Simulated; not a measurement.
# Gap against strain: armchair GaN nanoribbon (N = 8, H edges)

**Method.** Plane waves with PAW datasets, PBE, Fermi-Dirac smearing of 0.05 eV, no spin-orbit coupling. The period is scaled from its relaxed value of 5.570 Å and the atoms relax, within the symmetry of the start, at each strain ε (in %); gaps, in eV, are read on a band path.

```
period (Å)  energy (eV a cell)  place of the conduction minimum (Γ = 0, Z = 1)   ε    gap
     5.347              +0.325                                            0.00  −4  2.612
     5.570               0.000                                            0.00   0  2.503
     5.681              +0.081                                            0.00   2  2.411
     5.793              +0.326                                            0.00   4   2.29
     5.904              +0.729                                            0.00   6  2.141
```

One run is withheld: period (Å) = 5.458, with ε = −2. Fit a straight line gap = a + b × ε to the 5 rows shown and predict it.

**Fit.** The means are 1.6 for ε and 2.391 for gap. The sum of products of deviations is −2.748 and the sum of squares in ε is 59.2, so b = −2.748 / 59.2 = −0.04642 and a = 2.391 − (−0.04642) × 1.6 = 2.466. The residuals' standard deviation, with 3 degrees of freedom, is σ = 0.047.

**Prediction.** gap = 2.466 + (−0.04642) × −2 = 2.558. The run gave 2.569, so the prediction less the run is −0.011. The standard error of a prediction there, σ√(1 + 1/5 + (−2 − 1.6)²/59.2), is 0.056, and the miss is 0.2 times that, for a point between the fitted rows. With so few rows σ is itself uncertain.

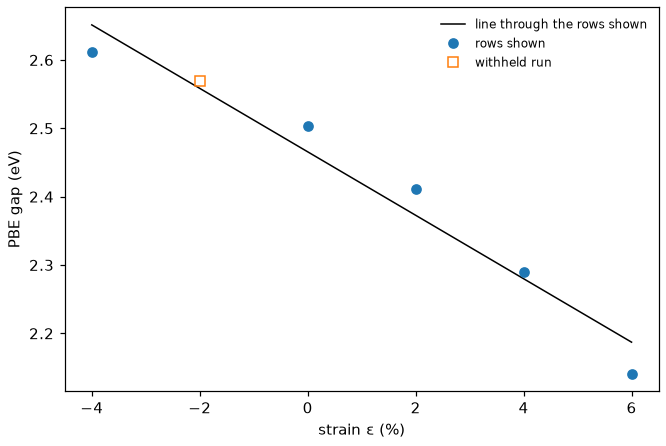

The fitted line, the rows shown and the withheld run.

The gap narrows at every step from compression to tension.

**Limits.** Kohn-Sham gaps of a wire among periodic images, which in a check on one flat ribbon (7 Å apart) lowered the gap by 0.2 eV and flattened the slope; the slope b × 100 is a mean deformation potential of the gap, in eV per unit strain. Between neighbouring runs it lies between −7.4 and −2.1 eV, so a bend, a kink or scatter between runs makes one line a rough account. The unstrained row comes from a denser mesh than the others, which shifts its energy a little. Series of this kind are told only where this holds: a gap at every strain (compound wires with polar facets were set aside first). 88 of 101 did.

Wall times in the study that this comes from, which may hold more runs than are used here (PBE, Ga2HN2, 20 atoms, cutoff 420 eV), all on 4 threads of Arm Neoverse V1, shared host:

| run | k-mesh | runs | wall time |
| --- | --- | --- | --- |
| cell relaxation | 1×1×15 | 1 | 83 s |
| SCF, bands and DOS | 1×1×15 | 1 | 2.8 min |
| relaxation of atoms and bands | 1×1×12 | 1 | 3.2 min |
| relaxation of atoms and bands | 1×1×11 | 4 | 3 to 3.3 min each |

[Logs are printed without paths, hosts, clocks, repeated set-up lines and the standing remarks that a program may print on its own settings, such as how far it seeks lower states.]
